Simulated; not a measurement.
```sh
dft run in.yaml --threads 2 --pin off --events-out ev --progress --plain --max-ram 4352MiB
```

```yaml
crystal:
  periodic: [false, false, false]
  atoms:
    - {symbol: Li, position_ang: [-2.141547, 0.717626, 0.934643]}
    - {symbol: C, position_ang: [-0.036884, 1.333756, -0.037780]}
    - {symbol: C, position_ang: [-0.193729, 0.056670, -0.391793]}
    - {symbol: C, position_ang: [0.289818, -1.121042, 0.376284]}
    - {symbol: H, position_ang: [-0.384010, 2.143565, -0.672009]}
    - {symbol: H, position_ang: [0.507934, 1.607747, 0.862372]}
    - {symbol: H, position_ang: [-3.252255, -0.391346, 1.308544]}
    - {symbol: H, position_ang: [-0.719161, -0.163429, -1.320048]}
    - {symbol: H, position_ang: [0.822775, -0.826778, 1.281818]}
    - {symbol: H, position_ang: [0.959422, -1.723985, -0.244482]}
    - {symbol: H, position_ang: [-0.552842, -1.761185, 0.655422]}
basis:
  gaussian: {orbitals: def2-TZVPP}
hamiltonian: {xc: {name: wB97M-V}}
```

Work out the structure from the coordinates.

Formula C₃H₇Li. This geometry has C1 symmetry. Coordination, clear cases only: 1 C tetrahedral.

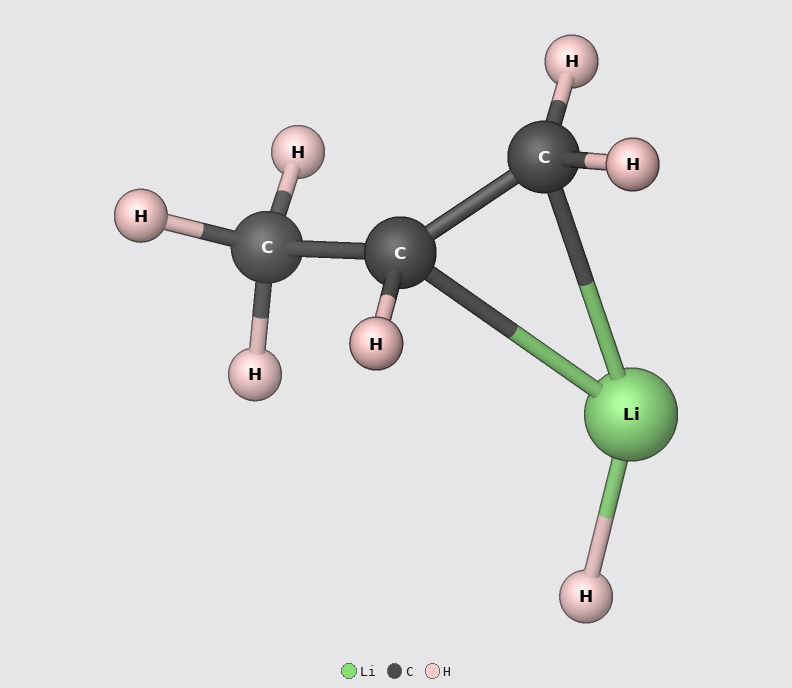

Cost: the wB97M-V/def2-TZVPP run behind this (11 atoms in its input) took 7.5 s of wall time on 2 threads of AMD EPYC 7B13. The host was shared, so the time is rough. The program was a development build.
